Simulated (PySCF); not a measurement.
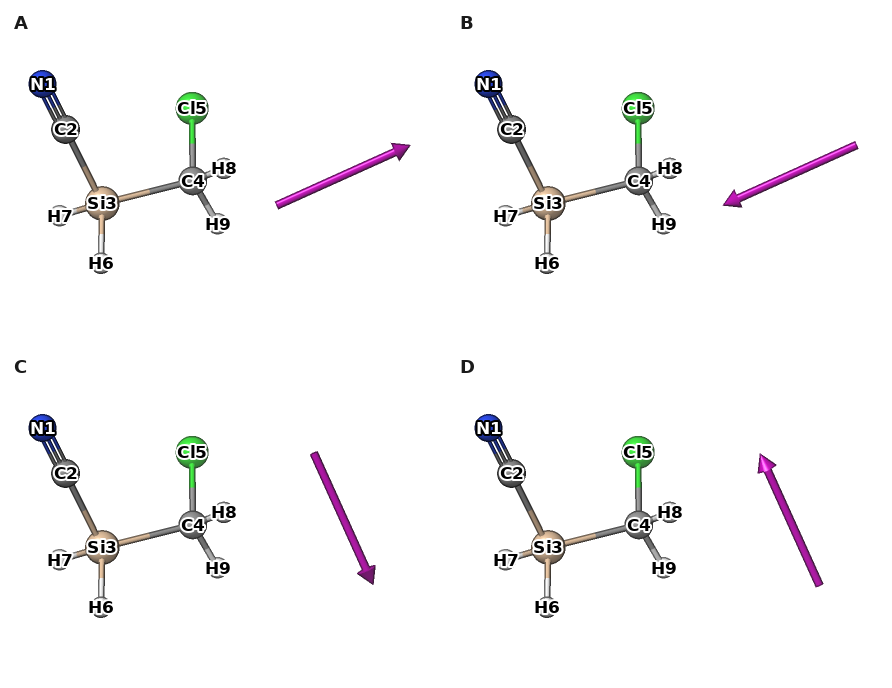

The same molecule four times, each with an arrow. The geometry was computed by an optimisation with PBE0-D3(BJ)/def2-SVP. No frequency run is at hand to confirm it as a minimum. Level of theory: HF/def2-SVPD, gas phase (PySCF 2.14.0).

**Which arrow points along the dipole moment, from the negative to the positive end?**

C. The dipole moment is 4.61 D; it points from the side of N1 to the side of H9 (the outermost atoms at the two ends).

The TDDFT HF/def2-SVPD run behind this (9 atoms in its input) needed 22 s (wall time) on one thread of Arm Neoverse V1, with a peak memory of 0.59 GiB. The host was shared, so the time is rough.
